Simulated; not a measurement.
# 1T-NiI2 bilayer (AA) in a perpendicular field

Wanted: the out-of-plane response of the 1T-NiI2 bilayer (AA). A positive field points along +c.

Program: an electronic-structure code. Level of theory: plane-wave DFT, PBE+U-D3(BJ), built-in PAW. Results are calculated unless marked as measured.

## Step 1: Starting point

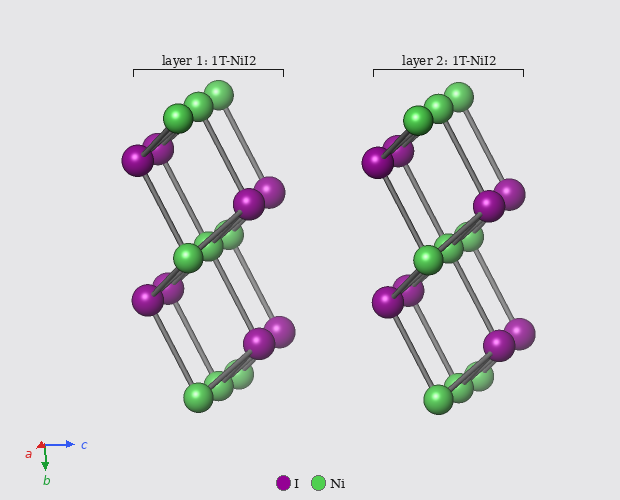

Start, viewed from the side, with the c axis across the page; iodine purple, nickel green. 2×2×1 cells are drawn. Some periodic images of atoms are drawn too.

The cell holds 6 atoms: 4 I and 2 Ni. Cell: a = 3.970 Å, b = 3.970 Å, c = 47.207 Å, α = 90.0°, β = 90.0°, γ = 120.0°. Regions: layer 1: 1T-NiI2, 3 atoms (2 I and 1 Ni); layer 2: 1T-NiI2, 3 atoms (2 I and 1 Ni). Vacuum lies along c.

## Step 2: Relaxing the slab

The starting cell is a guess, so the in-plane lattice and the atoms are relaxed first, with the slab cut off from its images along the normal.

The input, input.yaml:

```yaml
crystal:
  lattice:
    - [3.97, 0.0, 0.0]
    - [-1.985, 3.438120853, 0.0]
    - [0.0, 0.0, 47.20684623]
  atoms:
    - { symbol: I, position: [0.6666666667, 0.3333333333, 0.4141348461] }
    - { symbol: Ni, position: [0.0, 0.0, 0.4395911444], spin: 2.0 }
    - { symbol: I, position: [0.3333333333, 0.6666666667, 0.4650474426] }
    - { symbol: I, position: [0.6666666667, 0.3333333333, 0.5349525574] }
    - { symbol: Ni, position: [0.0, 0.0, 0.5604088556], spin: -2.0 }
    - { symbol: I, position: [0.3333333333, 0.6666666667, 0.5858651539] }
  periodic: [true, true, false]
magnetization:
  spin_polarized: true
kpoints:
  mp_grid: { grid: [12, 12, 1] }
hamiltonian:
  xc: pbe
  dispersion: d3bj
  hubbard: { sites: [{ species: Ni, l: d, u_eff: 2.0 }] }
scf:
  occupations: { method: fermi_dirac, width: 0.05 }
  convergence: { dr2_threshold: 1.0e-09 }
relax:
  f_tol: 0.004
  max_steps: 90
  cell: {}
output:
  write_potential: true
  write_density: true
  volumetric_format: npy
```

Started as:

```console
dft run input.yaml --threads 4 --pin off --max-ram 12288MiB --backend cpu --events-out ev --progress --plain --runs-dir out
```

Numbers of over 12 decimals in the logs are rounded to 6 here.

What it wrote:

```text
Warning: relax.cell: scf.convergence.dr2_threshold = 1e-9 eV is looser than the 1.83006124195e-10 eV advised for a relaxation that steers and ends on the stress (1e-10 eV for each atom of the cell: 6, times the square of relax.cell.stress_2d_tol = 0.05 N/m over 18.1 Å (the atoms' height at the walk's start and 5 Å past either face), 2.761e-2 GPa, over a crystal's default 0.05). What an SCF threshold leaves in a stress goes as its square root, and in the free energy as the threshold itself, and one threshold admits the most on a small cell: [figures from the program's tests cut] Set scf.convergence.dr2_threshold to 1.83006124195e-10 eV or tighter. [rest of the remark cut]
I: projections on atomic orbitals take those of the free atom [Kr] 4d10 5s2 5p5, of charge +0.00 (hamiltonian.pseudopotentials.projection_atoms); the dataset's partial waves leave at most 9.4e-6 of an orbital's norm unspanned inside its sphere
Ni: projections on atomic orbitals take those of the free atom [Ne] 3s2 3p6 3d8 4s2, of charge +0.00 (hamiltonian.pseudopotentials.projection_atoms); the dataset's partial waves leave at most 1.6e-6 of an orbital's norm unspanned inside its sphere
Engine: dft, x86_64-unknown-linux-gnu
Pseudopotentials: kind: paw
Pseudopotential: I, paw, valence charge 17, recommended cutoff 420 eV (normal), I.paw
Pseudopotential: Ni, paw, valence charge 18, recommended cutoff 420 eV (normal), Ni.paw
Functional definition: PBE
  parameter kappa = 0.804
  parameter beta = 0.066725
  exchange = pbe_x(kappa = kappa, mu = beta*pi^2/3)
  correlation = pbe_c(beta = beta)
Crystal: 6 atoms, lattice volume = 644.342 Å³
Basis set: ecut = 420 eV, 12721 PW (Γ), exchange–correlation on 54×54×640 points (8 copies of the dense FFT grid, shifted against one another)
Bands: 65, of which v1, the nominal top of the filled ones, is band 52 counted from 1 (51 counted from 0)
Symmetry: 6 space group operations
Space group: P3m1 (ITA 156), of the structure as read, at distance tolerance 8.6e-5 Å
Magnetic group: BNS 164.87 (UNI 1317), of the structure as read, at distance tolerance 8.6e-5 Å
k-points: 19 of 144 (time reversal used)
Non-local potential: I, projectors of the file, l = 0: 2, l = 1: 2, l = 2: 2, l = 3: 2
Non-local potential: Ni, projectors of the file, l = 0: 3, l = 1: 2, l = 2: 3, l = 3: 1
PAW form: soft (Blöchl's): semilocal exchange-correlation on the pseudo side does not see the compensation charge
PAW one-centre angular grid: I, 590 points (default); XC on 64 Gauss nodes
PAW one-centre angular grid: Ni, 590 points (default); XC on 64 Gauss nodes
Initial density: superposition of atomic densities (neutral atoms: chi_scale 0, normalization atom)
Starting moments: Σ|m| = 4 μB on 2 of 6 sites
Starting magnetic order: antiferromagnet; an inversion exchanges its spin sublattices: spin-degenerate at every k-point
Initial wavefunctions: pseudopotential atomic-orbital guess
Functional: x = pbe(κ = 0.804, μ = 0.219515), c = pbe(β = 0.066725)
SCF iter   1: F=—  HF=-41732.778716 eV  |F-HF|=—  |Δ(HF+E_count)|=         —  Δρ=5.25e-2 (↑5.25e-2 ↓5.25e-2)  dr2=3.09e1  dr2_m=8.87e0  M=0.000 μB ∫|m|=2.297 μB  β_m=0.30  ethr=3.10e-3  ⟨swp⟩=15.8  Hψ=16275  notcnv=0  defer=79
preconditioner: auto → none  [metal: Δε(μ)=0.006 eV  Ē_g=10.607 eV  σ=0.050 eV  W_gap=0.03  n_scr=108 (ndim 8)  ℏωp=10.1 eV  f_vac=0.748  D(μ)=6.30/eV (n_scr^D=18)  sad-step TF]
SCF iter   2: F=—  HF=-41731.340050 eV  |F-HF|=—  |Δ(HF+E_count)|=    1.44e0  Δρ=2.24e-2 (↑2.24e-2 ↓2.24e-2)  dr2=5.79e0  dr2_m=3.00e-1  M=0.000 μB ∫|m|=3.917 μB  β_m=0.30  ethr=3.10e-3  ⟨swp⟩=4.6  Hψ=6457  notcnv=0  defer=194
preconditioner: auto → Resta (q_TF=auto, 2.013 Å⁻¹)  ε∞=2.1  [insulator: Δε(μ)=0.352 eV  Ē_g=9.779 eV  σ=0.050 eV  W_gap=0.94  n_scr=108 (ndim 8)  ℏωp=10.1 eV  f_vac=0.747  D(μ)=0.22/eV (n_scr^D=2)  ε∞_Penn≈2.1  vacuum switching on, ρ_ref=6.9e-3 e/Å³]
spin=Collinear: Resta preconditioning applied to the charge; magnetization (m = ρ↑ − ρ↓) channel mixes plain (no charge-response kernel on spin).
SCF iter   3: F=—  HF=-41730.585011 eV  |F-HF|=—  |Δ(HF+E_count)|=   7.55e-1  Δρ=1.03e-2 (↑1.03e-2 ↓1.03e-2)  dr2=4.91e-1  dr2_m=4.87e-1  M=-0.000 μB ∫|m|=3.749 μB  β_m=0.30  ethr=3.10e-3  ⟨swp⟩=3.2  Hψ=5884  notcnv=0  defer=188
SCF iter   4: F=—  HF=-41730.650710 eV  |F-HF|=—  |Δ(HF+E_count)|=   6.57e-2  Δρ=5.45e-3 (↑5.45e-3 ↓5.42e-3)  dr2=3.32e-2  dr2_m=1.55e-1  M=0.000 μB ∫|m|=3.850 μB  β_m=1.00  ethr=4.72e-4  ⟨swp⟩=4.3  Hψ=4612  notcnv=0  defer=193
SCF iter   5: F=—  HF=-41730.771139 eV  |F-HF|=—  |Δ(HF+E_count)|=   1.20e-1  Δρ=1.80e-3 (↑1.80e-3 ↓1.58e-3)  dr2=3.49e-2  dr2_m=5.42e-3  M=-0.000 μB ∫|m|=3.973 μB  β_m=1.00  ethr=3.19e-5  ⟨swp⟩=3.6  Hψ=5974  notcnv=0  defer=189
SCF iter   6: F=—  HF=-41730.853557 eV  |F-HF|=—  |Δ(HF+E_count)|=   8.24e-2  Δρ=9.99e-4 (↑6.54e-4 ↓9.99e-4)  dr2=1.59e-2  dr2_m=3.24e-4  M=0.000 μB ∫|m|=3.991 μB  β_m=0.30  ethr=3.19e-5  ⟨swp⟩=2.7  Hψ=3690  notcnv=0  defer=187
SCF iter   7: F=—  HF=-41730.898091 eV  |F-HF|=—  |Δ(HF+E_count)|=   4.45e-2  Δρ=7.76e-4 (↑7.76e-4 ↓5.14e-4)  dr2=9.71e-3  dr2_m=3.05e-4  M=-0.000 μB ∫|m|=3.989 μB  β_m=1.00  ethr=1.53e-5  ⟨swp⟩=2.8  Hψ=3773  notcnv=0  defer=187
SCF iter   8: F=—  HF=-41730.920188 eV  |F-HF|=—  |Δ(HF+E_count)|=   2.21e-2  Δρ=6.28e-4 (↑6.28e-4 ↓4.04e-4)  dr2=3.59e-3  dr2_m=7.44e-4  M=0.000 μB ∫|m|=3.982 μB  β_m=0.30  ethr=9.34e-6  ⟨swp⟩=3.0  Hψ=3992  notcnv=0  defer=186
SCF iter   9: F=—  HF=-41730.932922 eV  |F-HF|=—  |Δ(HF+E_count)|=   1.27e-2  Δρ=3.34e-4 (↑2.70e-4 ↓3.34e-4)  dr2=1.81e-3  dr2_m=1.52e-4  M=-0.000 μB ∫|m|=3.987 μB  β_m=1.00  ethr=3.45e-6  ⟨swp⟩=2.9  Hψ=3894  notcnv=0  defer=186
SCF iter  10: F=—  HF=-41730.939796 eV  |F-HF|=—  |Δ(HF+E_count)|=   6.87e-3  Δρ=1.16e-4 (↑9.19e-5 ↓1.16e-4)  dr2=2.02e-4  dr2_m=8.97e-6  M=-0.000 μB ∫|m|=3.984 μB  β_m=0.30  ethr=1.74e-6  ⟨swp⟩=2.9  Hψ=3609  notcnv=0  defer=186
SCF iter  11: F=—  HF=-41730.944141 eV  |F-HF|=—  |Δ(HF+E_count)|=   4.35e-3  Δρ=2.82e-4 (↑2.82e-4 ↓2.78e-4)  dr2=1.41e-3  dr2_m=1.12e-4  M=-0.000 μB ∫|m|=3.981 μB  β_m=0.30  ethr=1.94e-7  ⟨swp⟩=3.8  Hψ=5471  notcnv=0  defer=186
SCF iter  12: F=—  HF=-41730.946174 eV  |F-HF|=—  |Δ(HF+E_count)|=   2.03e-3  Δρ=2.01e-4 (↑1.66e-4 ↓2.01e-4)  dr2=3.98e-4  dr2_m=1.11e-4  M=0.000 μB ∫|m|=3.984 μB  β_m=1.00  ethr=1.94e-7  ⟨swp⟩=3.0  Hψ=5162  notcnv=0  defer=186
SCF iter  13: F=—  HF=-41730.947357 eV  |F-HF|=—  |Δ(HF+E_count)|=   1.18e-3  Δρ=1.03e-4 (↑9.79e-5 ↓1.03e-4)  dr2=2.21e-4  dr2_m=5.76e-6  M=0.000 μB ∫|m|=3.983 μB  β_m=1.00  ethr=1.94e-7  ⟨swp⟩=3.0  Hψ=3894  notcnv=0  defer=186
[...]
SCF iter  14: F=—  HF=-41732.524838 eV  |F-HF|=—  |Δ(HF+E_count)|=   8.94e-4  Δρ=1.75e-4 (↑1.74e-4 ↓1.75e-4)  dr2=4.51e-4  dr2_m=8.07e-5  M=-0.000 μB ∫|m|=4.064 μB  β_m=0.30  ethr=3.72e-7  ⟨swp⟩=3.0  Hψ=3584  notcnv=0  defer=197
SCF iter  15: F=—  HF=-41732.525334 eV  |F-HF|=—  |Δ(HF+E_count)|=   4.97e-4  Δρ=2.03e-4 (↑1.99e-4 ↓2.03e-4)  dr2=7.90e-4  dr2_m=6.07e-5  M=0.000 μB ∫|m|=4.066 μB  β_m=1.00  ethr=3.72e-7  ⟨swp⟩=3.0  Hψ=3579  notcnv=0  defer=197
SCF iter  16: F=—  HF=-41732.525513 eV  |F-HF|=—  |Δ(HF+E_count)|=   1.78e-4  Δρ=6.89e-5 (↑6.89e-5 ↓6.48e-5)  dr2=1.03e-4  dr2_m=2.89e-6  M=-0.000 μB ∫|m|=4.065 μB  β_m=0.30  ethr=3.72e-7  ⟨swp⟩=2.8  Hψ=3468  notcnv=0  defer=197
Mixer restart at iter 16: flushing history
spin-set hold released at iteration 16 (site moments' squared step at or under half its running peak, from the soft ceiling on): the magnetisation degrees of freedom join the quasi-Newton model from the next iteration; the mixer history was flushed
SCF iter  17: F=—  HF=-41732.525693 eV  |F-HF|=—  |Δ(HF+E_count)|=   1.80e-4  Δρ=4.58e-5 (↑4.58e-5 ↓4.04e-5)  dr2=4.28e-6  dr2_m=7.89e-6  M=0.000 μB ∫|m|=4.064 μB  β_m=0.43  ethr=9.86e-8  ⟨swp⟩=3.0  Hψ=3719  notcnv=0  defer=197
SCF iter  18: F=—  HF=-41732.525864 eV  |F-HF|=—  |Δ(HF+E_count)|=   1.71e-4  Δρ=1.30e-4 (↑1.30e-4 ↓1.13e-4)  dr2=2.64e-4  dr2_m=1.98e-5  M=-0.000 μB ∫|m|=4.065 μB  β_m=0.43  ethr=4.12e-9  ⟨swp⟩=3.8  Hψ=5333  notcnv=0  defer=197
SCF iter  19: F=—  HF=-41732.525902 eV  |F-HF|=—  |Δ(HF+E_count)|=   3.85e-5  Δρ=3.98e-5 (↑3.80e-5 ↓3.98e-5)  dr2=3.72e-6  dr2_m=7.39e-6  M=0.000 μB ∫|m|=4.065 μB  β_m=0.72  ethr=4.12e-9  ⟨swp⟩=4.0  Hψ=5772  notcnv=0  defer=197
SCF iter  20: F=—  HF=-41732.525906 eV  |F-HF|=—  |Δ(HF+E_count)|=   3.45e-6  Δρ=3.73e-5 (↑3.73e-5 ↓2.20e-5)  dr2=1.77e-5  dr2_m=1.02e-6  M=-0.000 μB ∫|m|=4.065 μB  β_m=0.50  ethr=3.57e-9  ⟨swp⟩=3.0  Hψ=4988  notcnv=0  defer=197
SCF iter  21: F=—  HF=-41732.525904 eV  |F-HF|=—  |Δ(HF+E_count)|=   1.59e-6  Δρ=1.55e-5 (↑6.64e-6 ↓1.55e-5)  dr2=2.48e-6  dr2_m=1.46e-7  M=0.000 μB ∫|m|=4.065 μB  β_m=0.42  ethr=3.57e-9  ⟨swp⟩=3.0  Hψ=4725  notcnv=0  defer=197
SCF iter  22: F=—  HF=-41732.525904 eV  |F-HF|=—  |Δ(HF+E_count)|=   2.98e-7  Δρ=2.64e-6 (↑2.64e-6 ↓2.16e-6)  dr2=4.09e-8  dr2_m=1.77e-8  M=0.000 μB ∫|m|=4.065 μB  β_m=0.71  ethr=2.39e-9  ⟨swp⟩=2.7  Hψ=3233  notcnv=0  defer=197
SCF iter  23: F=—  HF=-41732.525904 eV  |F-HF|=—  |Δ(HF+E_count)|=   2.30e-8  Δρ=1.51e-6 (↑1.51e-6 ↓9.50e-7)  dr2=1.73e-7  dr2_m=4.68e-9  M=-0.000 μB ∫|m|=4.065 μB  β_m=0.71  ethr=3.93e-11  ⟨swp⟩=4.2  Hψ=4880  notcnv=0  defer=197
SCF iter  24: F=—  HF=-41732.525904 eV  |F-HF|=—  |Δ(HF+E_count)|=   1.19e-8  Δρ=1.11e-6 (↑9.45e-7 ↓1.11e-6)  dr2=1.56e-8  dr2_m=4.36e-10  M=0.000 μB ∫|m|=4.065 μB  β_m=0.64  ethr=3.93e-11  ⟨swp⟩=2.8  Hψ=3551  notcnv=0  defer=197
SCF iter  25: F=—  HF=-41732.525904 eV  |F-HF|=—  |Δ(HF+E_count)|=   2.01e-9  Δρ=3.16e-7 (↑3.16e-7 ↓2.15e-7)  dr2=1.04e-9  dr2_m=8.87e-11  M=-0.000 μB ∫|m|=4.065 μB  β_m=0.62  ethr=1.50e-11  ⟨swp⟩=3.1  Hψ=4759  notcnv=0  defer=197
iter 26 met the thresholds in force, and the SCF goes on: an eigenvalue changes by 0.08 meV, over its tolerance of 0.05 meV (output.eigenvalues, Limitations)
SCF iter  26: F=-41732.525904 eV  HF=-41732.525904 eV  |F-HF|=1.46e-10  |Δ(HF+E_count)|=   1.03e-9  Δρ=1.17e-7 (↑1.17e-7 ↓8.48e-8)  dr2=1.69e-10  dr2_m=2.81e-11  M=0.000 μB ∫|m|=4.065 μB  β_m=0.73  ethr=1.00e-12  ⟨swp⟩=3.4  Hψ=5437  notcnv=0
SCF iter  27: F=-41732.525904 eV  HF=-41732.525904 eV  |F-HF|=5.68e-10  |Δ(HF+E_count)|=  1.75e-10  Δρ=3.55e-8 (↑3.55e-8 ↓2.80e-8)  dr2=2.32e-11  dr2_m=2.41e-12  M=-0.000 μB ∫|m|=4.065 μB  ethr=1.00e-12  ⟨swp⟩=1.0  Hψ=5067  notcnv=0
SCF 1 converged in 27 iterations: F = -41732.525904 eV  dr2 = 2.32e-11
a single-point calculation of the run's input, under the relaxation's own `scf.mixing.negative_modes` where the relaxation goes by `scf.lower_state_search: light` itself or types `scf.max_iter`, was made at the relaxed geometry, from the atoms, in 27 SCF iterations in all. It converged +0.0 meV from the relaxation's final energy, with moments (0.20, 1.32, 0.19, -0.19, -1.32, -0.20 Bohr magnetons, atom by atom), which does not count as lower, and the relaxation's result stands. No further magnetic order was relaxed to its end, and one can end lower (see `relax.adjacent_minimum`).
SCF converged after 9 iterations
an eigenvalue changed by more than its tolerance at an iteration that met the thresholds in force, so the SCF went on 1 time: the last check found none over its tolerance
Magnetization: 0.0000 μB (52.0000 up, 52.0000 down)
Absolute magnetization: 4.0659 μB (∫|ρ↑−ρ↓|, with the PAW one-centre terms)
Spin contamination: 1.9776 ħ² per cell (⟨S²⟩ above its minimum at these occupations)
Per-site moments (μB) at R_I (Å): [(0.201069, 1.126254), (1.317574, 1.125550), (0.194502, 1.125550), (-0.194502, 1.125550), (-1.317574, 1.125550), (-0.201069, 1.126254)]
Free energy (F): -41732.525904 eV
Harris-Foulkes:  -41732.525904 eV  (|F-HF|=2.76e-10)
Internal energy: -41732.525792 eV  (E = F + TS)
E sigma→0 (E₀):  -41732.525848 eV
Entropy (-TS):   -0.000111 eV (-0.019 meV/atom)
Fermi energy:    -5.076474 eV
--- Per-component energies (eV) ---
  E_band       = -3733.408732
  E_kinetic    = 1314.149317
  E_local      = -593585.321027  (includes V_loc(G=0)·N_el)
  E_nonlocal   = 923.861804
  E_hartree    = 295545.054276
  E_xc         = -677.055449
  E_vxc        = -726.659653  (∫ρ·V_xc dr)
  E_hubbard    = 1.067527  (on-site DFT+U / exact-exchange correction)
  E_vhub       = -15.167752  (the Hubbard potential's part of the band-sum identity)
  E_paw        = -22535.125208  (= ΣΔE_a)
  E_vpaw       = -2734.380572  (= ΣTr[D̂ρ^β])
  E_aug_tail   = 0.000926  (compensation charges beyond the density's cutoff)
  E_ewald      = 277282.696642
  E_disp       = -1.854602  (pairwise vdW)
  E_smearing   = -0.000111  (= −TS)
  E_closure    = -0.000000  (closes the sum)
  Σ components = -41732.525904   (vs F -41732.525904, Δ=0.00e0)
--- Forces (eV/Å), atoms counted from 1 ---
  atom   1  I     -0.00000000    -0.00000000     0.00016087
  atom   2  Ni    -0.00000000    -0.00000000    -0.00202673
  atom   3  I      0.00000000     0.00000000     0.00215097
  atom   4  I     -0.00000000    -0.00000000    -0.00215224
  atom   5  Ni     0.00000000     0.00000000     0.00202825
  atom   6  I      0.00000000     0.00000000    -0.00016100
  max |Σ_I F_I| component: 1.15e-7 eV/Å
--- 2D stress c σ (N/m, compression-positive) ---
        0.010372      -0.000000      -0.000000
       -0.000000       0.010372      -0.000000
       -0.000000      -0.000000       0.000000
  P = ½ c Tr σ = 0.0104 N/m
--- Band table (eV; the first three rows and the last of 38) ---
  k-point 0 ↑: bands = [... 48 lower, -5.8305, -5.8305, -5.4116, -5.4116, -4.0386, -4.0386, -1.4497, -0.9504, ... 9 higher]
  k-point 1 ↑: bands = [... 48 lower, -6.0132, -5.9057, -5.7016, -5.4369, -4.2634, -4.0644, -1.1535, -0.7833, ... 9 higher]
  k-point 2 ↑: bands = [... 48 lower, -6.4453, -6.1140, -6.0116, -5.5009, -4.5719, -4.1165, -0.8433, -0.5833, ... 9 higher]
  k-point 18 ↓: bands = [... 48 lower, -7.1831, -7.1641, -6.3476, -6.2657, -4.5453, -4.5128, -1.7547, -0.9711, ... 9 higher]
  the weakly bound empty levels are not read free of the cell's end (hubbard_term)
--- Relaxed structure (7 steps of the walk, 7 accepted, 1 SCFs on fresh bases) ---
  F+E_penalty+E_count = -41732.52590388 eV   max|allowed force component| = 2.152e-3 eV/Å   (the final SCF, on the basis selected at the relaxed cell)
  cell:  # Å, volume = 626.9760 Å³
    - [3.916135, 0, 0]
    - [-1.958067, 3.391472, 0]
    - [0, 0, 47.20684623]
  atoms:
    - { symbol: I, position: [0.666667, 0.333333, 0.399751] }
    - { symbol: Ni, position: [0, 0, 0.432173] }
    - { symbol: I, position: [0.333333, 0.666667, 0.464530] }
    - { symbol: I, position: [0.666667, 0.333333, 0.535470] }
    - { symbol: Ni, position: [0, 0, 0.567827] }
    - { symbol: I, position: [0.333333, 0.666667, 0.600249] }
```

Elapsed: 6.9 min, on 4 threads of Intel Xeon Platinum 8375C at 2.90GHz (Ice Lake), shared host; peak memory 2.3 GiB; 27 min of CPU time.

Step by step:

```csv
step,energy less that of the first step (eV),largest force component (eV/Å),volume (Å³)
1,0.0000,2.8498,644.34
2,-1.3358,0.7929,648.91
3,-1.5084,0.2875,645.52
4,-1.5662,0.0624,638.18
5,-1.5759,0.0521,630.24
6,-1.5773,0.0460,626.47
7,-1.5778,0.0021,626.98
8*,-1.5768,0.0022,626.98
8*,-1.5768,0.0022,626.98
```

Relaxation steps marked * repeat the geometry before them on a plane-wave basis chosen anew for their cell, so energy and pressure can jump there.

Forces are held to the 6 operations that the run works with; a distortion that breaks them can't arise in this run.

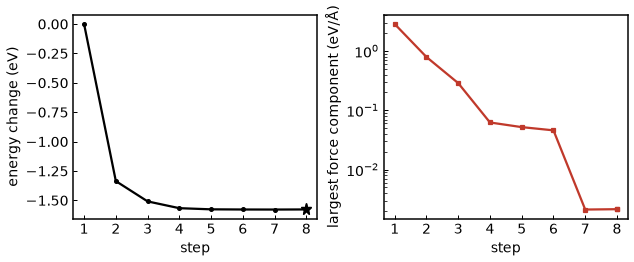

Energy and largest force along the relaxation. Stars mark steps on a basis chosen anew.

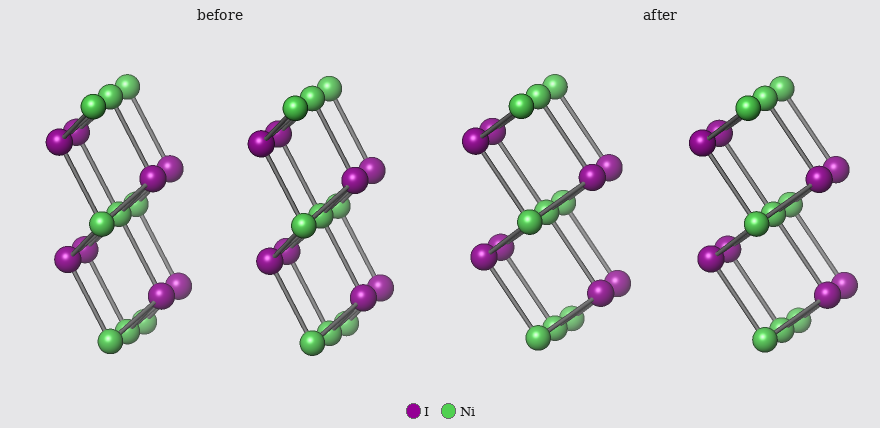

The structure before and after the relaxation, drawn at the same scale.

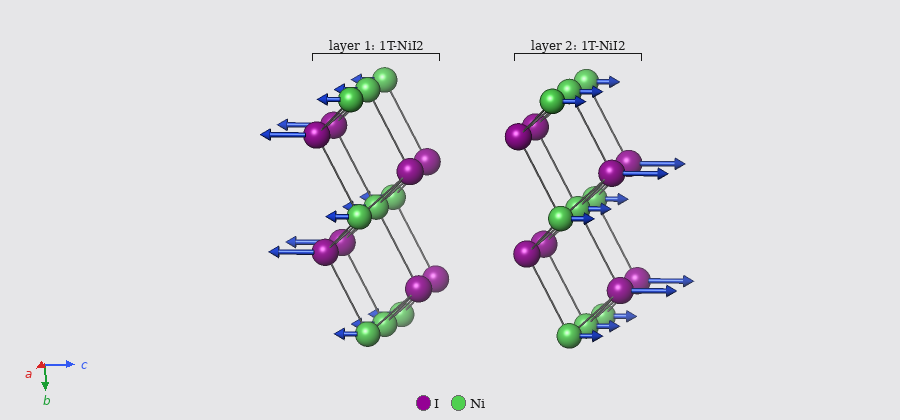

Displacements in the relaxation, exaggerated, measured against the changing cell; the longest in the cell stands for 0.68 Å. 2×2×1 cells are drawn. Some periodic images of atoms are drawn too.

```csv
cell as run,before,after,change
a (Å),3.970,3.916,-1.4 %
b (Å),3.970,3.916,-1.4 %
```

The atoms that moved most (Å, along periodic axes as changes of fractional coordinates times the final cell, across vacuum about the mean position):

```csv
atom,dx,dy,dz,length
I6,0.000,0.000,0.679,0.679
I1,0.000,0.000,-0.679,0.679
Ni2,0.000,0.000,-0.350,0.350
Ni5,0.000,0.000,0.350,0.350
I4,0.000,0.000,0.024,0.024
I3,0.000,0.000,-0.024,0.024
```

The relaxed structure:

```xyz
6
Lattice="3.9161 0.0000 0.0000 -1.9581 3.3915 0.0000 0.0000 0.0000 47.2068" Properties=species:S:1:pos:R:3
I     1.9581    1.1305   18.8710
Ni    0.0000    0.0000   20.4015
I     0.0000    2.2610   21.9290
I     1.9581    1.1305   25.2778
Ni    0.0000    0.0000   26.8053
I     0.0000    2.2610   28.3359
```

Numbers from this step:

| Item | Value |
| --- | --- |
| energy at zero smearing | -41732.5258 eV |
| site moments | 0.2011, 1.318, 0.1945, -0.1945, -1.318, -0.2011 μB |

(Continued in part 2 of 4.)

[Logs are printed without paths, hosts, clocks, repeated set-up lines and the standing remarks that a program may print on its own settings, such as how far it seeks lower states.]

[Hosts, paths, dates, database ids (printed as entryN), source tags and the programs' standing remarks are cut or masked in the printed files.]

[Maps of the electrostatic potential energy from the program leave out the sawtooth potential of an applied field or a dipole correction, so their vacuum need not be flat; planar profiles and work functions include it.]
